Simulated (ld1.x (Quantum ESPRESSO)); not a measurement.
# Eu: generating and testing a PAW potential

Task: generate the file, and judge it by its errors in other configurations, its logarithmic derivatives, its ghosts and its cutoff.

Method: ld1.x (Quantum ESPRESSO) 7.5, PBE, scalar-relativistic.

## 1. The design

Typed settings, in words:

* element: europium (Eu, Z = 63)
* type: PAW
* frozen core: [Kr] 4d10
* valence charge: 17
* reference configuration: 4f7 5s2 5p6 5d0 6s1 6p1
* partial waves: 5s (bound): rcut 2.10, rcutus 2.85 bohr; 6s (bound): rcut 2.10, rcutus 2.85 bohr; 5p (bound): rcut 2.15, rcutus 2.30 bohr; 6p (bound): rcut 2.15, rcutus 2.30 bohr; 5d (bound, empty): rcut 3.55, rcutus 4.05 bohr; 5d channel at 0.25 Ry: rcut 3.55, rcutus 4.05 bohr; 4f (bound): rcut 1.65, rcutus 1.75 bohr; 4f channel at 0.8 Ry: rcut 1.65, rcutus 1.75 bohr
* local potential: all-electron potential smoothed inside 3.80 bohr (lloc = -1)
* core correction: Bessel-smoothed model core, default radius (core density twice the valence density)
* augmentation charge: BESSEL, radius 1.65 bohr

## 2. The generation run

Input file Eu.in:

```
 &input
   title='Eu', zed=63., rel=1, dft='PBE', iswitch=3,
   config='[Xe] 4f7 5d0 6s1 6p1',
   nld=4, rlderiv=4.40, eminld=-5.0, emaxld=5.0, deld=0.02
 /
 &inputp
   pseudotype=3, lpaw=.true., tm=.true., lloc=-1, rcloc=3.80,
   nlcc=.true., new_core_ps=.true.,
   which_augfun='BESSEL', rmatch_augfun=1.65,
   file_pseudopw='Eu.UPF', file_wfcaegen='ae.wfc', file_wfcncgen='nc.wfc', file_beta='beta', file_chi='chi', file_wfcusgen='us.wfc'
 /
8
5S  1  0   2.00   0.00  2.10  2.85  0.0
6S  2  0   1.00   0.00  2.10  2.85  0.0
5P  2  1   6.00   0.00  2.15  2.30  0.0
6P  3  1   1.00   0.00  2.15  2.30  0.0
5D  3  2   0.00   0.00  3.55  4.05  0.0
5D  3  2   0.00   0.25  3.55  4.05  0.0
4F  4  3   7.00   0.00  1.65  1.75  0.0
4F  4  3   0.00   0.80  1.65  1.75  0.0
 &test
   configts(1)='4f7 5s2 5p6 5d0 6s1 6p1'
 /
```

Started as:

```
$ ld1.x < Eu.in > Eu.out
```

The output, Eu.out (without the banner and most projector matrices):

```text
     Program LD1 v.7.5
     --------------------------- All-electron run ----------------------------

     Eu
     scalar relativistic calculation

     atomic number is 63.00
     dft =PBE   lsd =0 sic =0 latt =0  beta=0.20 tr2=1.0E-14
     Exchange-correlation= PBE
                           (   1   4   3   4   0   0   0)
     mesh =1261 r(mesh) = 100.16965 a.u. xmin = -7.00 dx = 0.01250
     1 Ry =  13.60569312 eV, c = 137.03599908

     n l     nl                  e(Ry)          e(Ha)          e(eV)
     1 0     1S 1( 2.00)     -3555.3336     -1777.6668    -48372.7780
     2 0     2S 1( 2.00)      -583.9074      -291.9537     -7944.4652
     2 1     2P 1( 6.00)      -520.2152      -260.1076     -7077.8881
     3 0     3S 1( 2.00)      -128.5647       -64.2824     -1749.2119
     3 1     3P 1( 6.00)      -108.7466       -54.3733     -1479.5730
     4 0     4S 1( 2.00)       -25.5993       -12.7996      -348.2959
     4 1     4P 1( 6.00)       -19.0817        -9.5409      -259.6204
     3 2     3D 1(10.00)       -82.2668       -41.1334     -1119.2972
     5 0     5S 1( 2.00)        -3.3828        -1.6914       -46.0255
     5 1     5P 1( 6.00)        -1.8462        -0.9231       -25.1195
     4 2     4D 1(10.00)       -10.0054        -5.0027      -136.1309
     4 3     4F 1( 7.00)        -0.2962        -0.1481        -4.0294
     5 2     5D 1( 0.00)        -0.1867        -0.0933        -2.5400
     6 0     6S 1( 1.00)        -0.3201        -0.1601        -4.3552
     6 1     6P 1( 1.00)        -0.1313        -0.0656        -1.7861

     final scf error:  7.4E-15 reached in  38 iterations

     Etot =  -21687.950856 Ry,  -10843.975428 Ha, -295079.603811 eV

     Ekin =   23236.935676 Ry,   11618.467838 Ha,  316154.615925 eV
     Encl =  -52859.274342 Ry,  -26429.637171 Ha, -719187.065397 eV
     Eh   =    8418.314633 Ry,    4209.157316 Ha,  114537.005506 eV
     Exc  =    -483.926823 Ry,    -241.963411 Ha,   -6584.159844 eV

     normalization and overlap integrals

     s(1S/1S) =  1.000000  <r> =   0.0223  <r2> =    0.0007  r(max) =   0.0142
     s(2S/2S) =  1.000000  <r> =   0.0951  <r2> =    0.0107  r(max) =   0.0806
     s(2P/2P) =  1.000000  <r> =   0.0839  <r2> =    0.0086  r(max) =   0.0652
     s(3S/3S) =  1.000000  <r> =   0.2495  <r2> =    0.0711  r(max) =   0.2275
     s(3P/3P) =  1.000000  <r> =   0.2480  <r2> =    0.0713  r(max) =   0.2247
     s(4S/4S) =  1.000000  <r> =   0.5660  <r2> =    0.3616  r(max) =   0.5256
     s(4P/4P) =  1.000000  <r> =   0.5994  <r2> =    0.4086  r(max) =   0.5526
     s(3D/3D) =  1.000000  <r> =   0.2259  <r2> =    0.0600  r(max) =   0.1839
     s(5S/5S) =  1.000000  <r> =   1.3805  <r2> =    2.1454  r(max) =   1.2298
     s(5P/5P) =  1.000000  <r> =   1.6266  <r2> =    3.0109  r(max) =   1.4111
     s(4D/4D) =  1.000000  <r> =   0.6542  <r2> =    0.4968  r(max) =   0.5737
     s(4F/4F) =  1.000000  <r> =   0.9717  <r2> =    1.3172  r(max) =   0.5956
     s(5D/5D) =  1.000000  <r> =   3.1315  <r2> =   12.2496  r(max) =   2.1051
     s(6S/6S) =  1.000000  <r> =   4.1772  <r2> =   19.8151  r(max) =   3.5586
     s(6P/6P) =  1.000000  <r> =   5.7494  <r2> =   37.7805  r(max) =   4.8036

     ------------------------ End of All-electron run ------------------------

     --------------------- Generating PAW atomic setup --------------------

      Generating local potential from pseudized AE potential:
      Matching radius rcloc =   3.8000

      Local pseudo, rcloc= 3.788 Estimated cut-off energy=     4.37 Ry

      Computing core charge for nlcc:

       r > 0.87 : true rho core
      Core charge pseudized with two Bessel functions
      Integrated core pseudo-charge :  25.63
      Wfc-us  5S rcutus= 2.877  Estimated cut-off energy=     7.09 Ry
      Wfc-us  6S rcutus= 2.877  Estimated cut-off energy=    14.44 Ry
      Wfc-us  5P rcutus= 2.298  Estimated cut-off energy=    15.84 Ry
      Wfc-us  6P rcutus= 2.298  Estimated cut-off energy=    27.83 Ry
      Wfc-us  5D rcutus= 4.083  Estimated cut-off energy=     6.95 Ry
      Wfc-us  5D rcutus= 4.083  Estimated cut-off energy=    12.38 Ry
      Wfc-us  4F rcutus= 1.745  Estimated cut-off energy=    52.42 Ry
      Wfc-us  4F rcutus= 1.745  Estimated cut-off energy=    88.10 Ry

     Required augmentation: BESSEL   radius:    1.650000
     Suggested rho cutoff for augmentation:  56.10 Ry

     Estimated PAW energy = -641.798298 Ryd

     The PAW screened D coefficients
    -6.61573    -3.70545     0.00000     0.00000     0.00000     0.00000
     0.00000     0.00000
    -3.70545    -5.01987     0.00000     0.00000     0.00000     0.00000
     0.00000     0.00000
     0.00000     0.00000    -6.69287    -1.65025     0.00000     0.00000
     0.00000     0.00000
     0.00000     0.00000    -1.65025    -0.58430     0.00000     0.00000
     0.00000     0.00000
     0.00000     0.00000     0.00000     0.00000    -0.58013    -0.69173
     0.00000     0.00000
     0.00000     0.00000     0.00000     0.00000    -0.69173    -1.36497
     0.00000     0.00000
     0.00000     0.00000     0.00000     0.00000     0.00000     0.00000
    -3.92182    -3.30684
     0.00000     0.00000     0.00000     0.00000     0.00000     0.00000
    -3.30684    -8.74646

     The PAW descreened D coefficients (US)
    -6.88479    -1.96086     0.00000     0.00000     0.00000     0.00000
     0.00000     0.00000
    -1.96086    -2.21662     0.00000     0.00000     0.00000     0.00000
     0.00000     0.00000
     0.00000     0.00000    -6.35691    -1.35404     0.00000     0.00000
     0.00000     0.00000
     0.00000     0.00000    -1.35404    -0.43419     0.00000     0.00000
     0.00000     0.00000
     0.00000     0.00000     0.00000     0.00000    -0.22741    -0.99495
     0.00000     0.00000
     0.00000     0.00000     0.00000     0.00000    -0.99495    -1.89632
     0.00000     0.00000
     0.00000     0.00000     0.00000     0.00000     0.00000     0.00000
    -8.66674    -5.50239
     0.00000     0.00000     0.00000     0.00000     0.00000     0.00000
    -5.50239    -9.09231

     ------------------- End of pseudopotential generation -------------------

     [... the all-electron block is printed once more ...]


     Computing logarithmic derivative in   4.37381
     Computing logarithmic derivative in   4.37381
     Computing the partial wave expansion
     R is outside the sphere for l=    0 j= 0.00
     R is outside the sphere for l=    0 j= 0.00
     R is outside the sphere for l=    1 j= 0.00
     R is outside the sphere for l=    1 j= 0.00
     R is outside the sphere for l=    2 j= 0.00
     R is outside the sphere for l=    2 j= 0.00
     R is outside the sphere for l=    3 j= 0.00
     R is outside the sphere for l=    3 j= 0.00

     ---------------------- Testing the pseudopotential ----------------------

     Eu
     scalar relativistic calculation

     atomic number is 63.00   valence charge is 17.00
     dft = SLA  PW   PBX  PBC   lsd =0 sic =0 latt =0  beta=0.20 tr2=1.0E-14
     mesh =1261 r(mesh) = 100.16965 xmin = -7.00 dx = 0.01250

     n l     nl             e AE (Ry)        e PS (Ry)    De AE-PS (Ry)
     4 3     4F   1( 7.00)       -0.29615       -0.29619        0.00004
     1 0     5S   1( 2.00)       -3.38281       -3.38284        0.00003
     2 1     5P   1( 6.00)       -1.84625       -1.84627        0.00003
     3 2     5D   1( 0.00)       -0.18669       -0.18670        0.00001
     2 0     6S   1( 1.00)       -0.32010       -0.32012        0.00001
     3 1     6P   1( 1.00)       -0.13127       -0.13128        0.00001

     eps = 1.0E-15  iter =  6

     Etot =  -21687.950856 Ry,  -10843.975428 Ha, -295079.603811 eV
     Etotps =  -641.798286 Ry,    -320.899143 Ha,   -8732.110532 eV

     Ekin =     369.448884 Ry,     184.724442 Ha,    5026.608135 eV
     Encl =    -702.966204 Ry,    -351.483102 Ha,   -9564.342443 eV
     Ehrt =     175.645792 Ry,      87.822896 Ha,    2389.782744 eV
     Ecxc =    -483.926758 Ry,    -241.963379 Ha,   -6584.158968 eV
     (Ecc =     -90.905237 Ry,     -45.452619 Ha,   -1236.828764 eV)

     ---------------------- End of pseudopotential test ----------------------
```

It took 2.4 s on 1 thread of Neoverse-V2, shared host. (Generation and the later configuration tests together.)

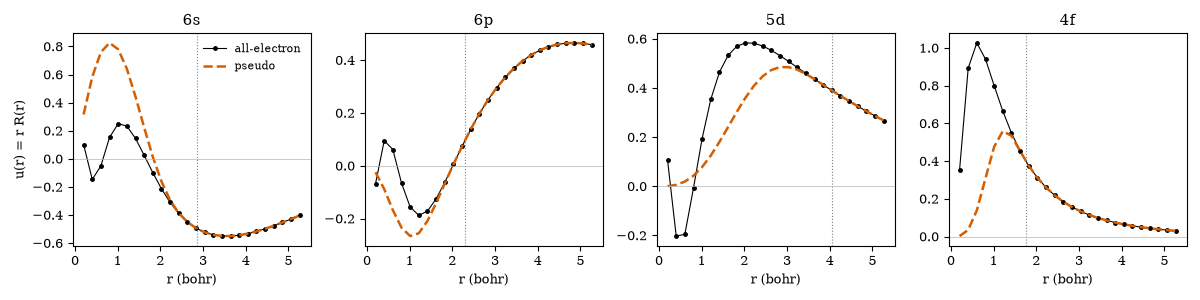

All-electron and pseudo partial waves (6s, 6p, 5d, 4f), with the matching radii dotted. The curves join 26 sampled radii, too few to resolve the innermost nodes.

## 3. Configuration tests

Input file Eu.test.in:

```
 &input
   title='Eu', zed=63., rel=1, dft='PBE', iswitch=2,
   config='[Xe] 4f7 5d0 6s1 6p1'
 /
 &test
   file_pseudo='Eu.UPF', nconf=8,
   configts(1)='4f7 5s2 5p6 5d0 6s1 6p1',
   configts(2)='4f7 5s2 5p6 5d0 6s2 6p0',
   configts(3)='4f7 5s2 5p6 5d0 6s1 6p0',
   configts(4)='4f7 5s2 5p6 5d0 6s0 6p0',
   configts(5)='4f7 5s2 5p6 5d0 6s0 6p2',
   configts(6)='4f8 5s2 5p6 5d0 6s0 6p0',
   configts(7)='4f7 5s2 5p6 5d0 6s0 6p1',
   configts(8)='4f6 5s2 5p6 5d0 6s0 6p0'
 /
```

Started as:

```
$ ld1.x < Eu.test.in > Eu.test.out
```

Eu.test.out, the pseudopotential blocks, each with the warnings that came before it (excerpt; [...] marks lines left out):

```text
     ---------------------- Testing the pseudopotential ----------------------

     Eu
     scalar relativistic calculation

     atomic number is 63.00   valence charge is 17.00
     dft =SLA  PW   PBX  PBC   lsd =0 sic =0 latt =0  beta=0.20 tr2=1.0E-14
     mesh =1261 r(mesh) = 100.16965 xmin = -7.00 dx = 0.01250

     n l     nl             e AE (Ry)        e PS (Ry)    De AE-PS (Ry)
     4 3     4F   1( 7.00)       -0.29615       -0.29619        0.00004
     1 0     5S   1( 2.00)       -3.38281       -3.38284        0.00003
     2 1     5P   1( 6.00)       -1.84625       -1.84627        0.00003
     3 2     5D   1( 0.00)       -0.18669       -0.18670        0.00001
     2 0     6S   1( 1.00)       -0.32010       -0.32012        0.00001
     3 1     6P   1( 1.00)       -0.13127       -0.13128        0.00001

     eps = 1.1E-15  iter =  6

     Etot =  -21687.950856 Ry,  -10843.975428 Ha, -295079.603810 eV
     Etotps =  -641.798286 Ry,    -320.899143 Ha,   -8732.110533 eV

     Ekin =     369.448884 Ry,     184.724442 Ha,    5026.608134 eV
     Encl =    -702.966204 Ry,    -351.483102 Ha,   -9564.342444 eV
     Ehrt =     175.645792 Ry,      87.822896 Ha,    2389.782744 eV
     Ecxc =    -483.926758 Ry,    -241.963379 Ha,   -6584.158968 eV
     (Ecc =     -90.905237 Ry,     -45.452619 Ha,   -1236.828764 eV)

     ---------------------- End of pseudopotential test ----------------------

     Warning: convergence not achieved
     Warning: n=1, l=0 expected 0 nodes, found 1
     ---------------------- Testing the pseudopotential ----------------------

     Eu
     [...]
     n l     nl             e AE (Ry)        e PS (Ry)    De AE-PS (Ry)
     4 3     4F   1( 7.00)       -0.19965       -0.20066        0.00100
     1 0     5S   1( 2.00)       -3.28277       -3.28101       -0.00176
     2 1     5P   1( 6.00)       -1.74730       -1.74615       -0.00115
     3 2     5D   1( 0.00)       -0.11443       -0.11360       -0.00082
     2 0     6S   1( 2.00)       -0.26626       -0.26540       -0.00086
     3 1     6P   1( 0.00)       -0.08792       -0.08726       -0.00066

     eps = 1.2E+01  iter =201

     Etot =  -21688.134426 Ry,  -10844.067213 Ha, -295082.101416 eV
     Etotps =  -603.104377 Ry,    -301.552189 Ha,   -8205.653078 eV
     dEtot_ae =      -0.183571 Ry
     dEtot_ps =      38.693909 Ry,   Delta E=     -38.877480 Ry

     [...]
     ---------------------- End of pseudopotential test ----------------------
```

7 tests gave no usable energy difference (4f7 5s2 5p6 5d0 6s2 6p0; 4f7 5s2 5p6 5d0 6s1 6p0; 4f7 5s2 5p6 5d0 6s0 6p0; 4f7 5s2 5p6 5d0 6s0 6p2; others); the test run stopped with "negative rho".

## 4. Does it scatter like the atom?

Taken from the files of the generation run. The phase is arctan(r·u′/u) with u = r·R, unwrapped, with energies in Ry. A pole is an energy at which the radial function vanishes at the test radius. The pseudo phase is shifted by a multiple of π to meet the all-electron one at the reference energy. Levels narrower than the energy grid can be missing from the poles. The last column is the largest difference on the grid between −1 and +1 Ry.

| channel | radius (bohr) | reference (Ry) | poles AE | poles PS | window around the reference with phases within 0.05 rad (Ry) | largest difference near zero (rad) |
| --- | --- | --- | --- | --- | --- | --- |
| s | 4.37 | -0.32 | -3.39, 0.23, 3.29 | -3.39, 0.24, 3.72 | below 1.1 | 0.024 |
| p | 4.37 | -0.13 | -1.85, 0.85, 4.12 | -1.85, 0.86, 4.55 | below 1.9 | 0.004 |
| d | 4.37 | -0.19 | -0.02, 2.07 | -0.02, 2.30 | below 0.8 | 0.051 |
| f | 4.37 | -0.30 | -0.29, 1.51, 4.02 | -0.29, 1.53, 4.74 | below 2.2 | 0.002 |

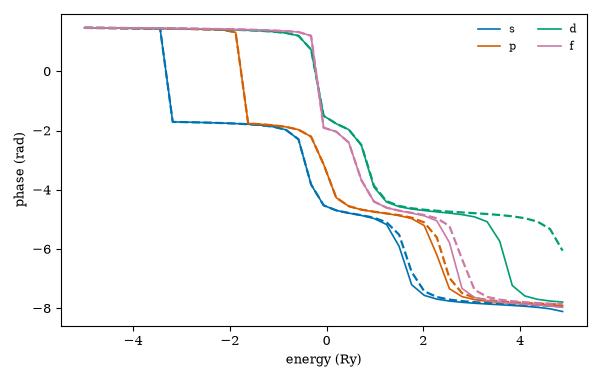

Phases by channel: all-electron solid, pseudo dashed.

## 5. Plane-wave convergence, by spherical Bessel functions

This step uses the generator's waves and projectors in a separate script. Basis: spherical Bessel functions vanishing at 20 bohr, q² up to the cutoff; potential fixed at the reference.

All-electron valence levels (Ry): 5s -3.3828, 6s -0.3201, 5p -1.8462, 6p -0.1313, 5d -0.1867, 4f -0.2962. The lowest levels of each channel (Ry) by cutoff; the last column sums, over occupied levels, occupation times the distance from the level at 400 Ry. A positive value at high cutoff is not a bound level.

```tsv
cutoff (Ry)	s #1	s #2	p #1	p #2	d #1	f #1	Σ f·Δε (mRy)
8	-3.3824	-0.2926	-1.7775	-0.1074	-0.1866	0.0705	3031.1
12	-3.3827	-0.3194	-1.8390	-0.1201	-0.1867	0.0703	2620.2
18	-3.3828	-0.3199	-1.8458	-0.1300	-0.1867	-0.0088	2016.0
21	-3.3828	-0.3200	-1.8459	-0.1310	-0.1867	-0.1144	1275.0
30	-3.3828	-0.3201	-1.8462	-0.1312	-0.1867	-0.2646	221.1
40	-3.3828	-0.3201	-1.8462	-0.1312	-0.1867	-0.2926	25.1
45	-3.3828	-0.3201	-1.8462	-0.1313	-0.1867	-0.2953	6.4
50	-3.3828	-0.3201	-1.8462	-0.1313	-0.1867	-0.2954	5.3
55	-3.3828	-0.3201	-1.8462	-0.1313	-0.1867	-0.2954	5.0
70	-3.3828	-0.3201	-1.8462	-0.1313	-0.1867	-0.2960	1.0
90	-3.3828	-0.3201	-1.8462	-0.1313	-0.1867	-0.2961	0.5
400	-3.3828	-0.3201	-1.8462	-0.1313	-0.1867	-0.2962	0.0
```

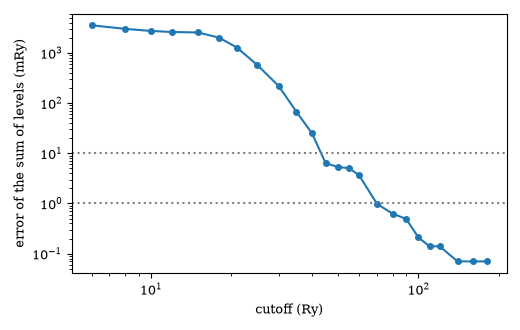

Occupation-weighted error of the valence levels against the cutoff; the dotted lines mark 10 and 1 mRy.

The sum stays within 10 mRy from 45 Ry and within 1 mRy from 70 Ry. The sum leaves out empty levels, which can need more. Ghost test: no level below the all-electron spectrum of its channel (s, p, d, f tested).

## 6. Summary of results

| quantity | value |
| --- | --- |
| cutoffs for 10 and 1 mRy, occupied levels | 45 Ry and 70 Ry |
| bound ghosts | none found |
| configuration tests | no usable energy difference |
| largest phase difference near zero energy, channels read | 0.051 rad |
| lowest eigenvalue of the overlap (Bessel basis) | 0.091 (s) |

In words: The test run broke off, so later configurations gave nothing; no test gave an energy difference. By its cutoff, 45 Ry for the looser tolerance, it is of middling hardness. The slowest occupied level is 4f: taken alone it needs 45 Ry to come within 1 mRy, against 21 Ry for 6p. The Bessel-basis test finds no level below the valence levels. Of the channels read, d scatters worst near zero energy, by up to 0.05 rad. All of this concerns the isolated atom, not yet a solid.
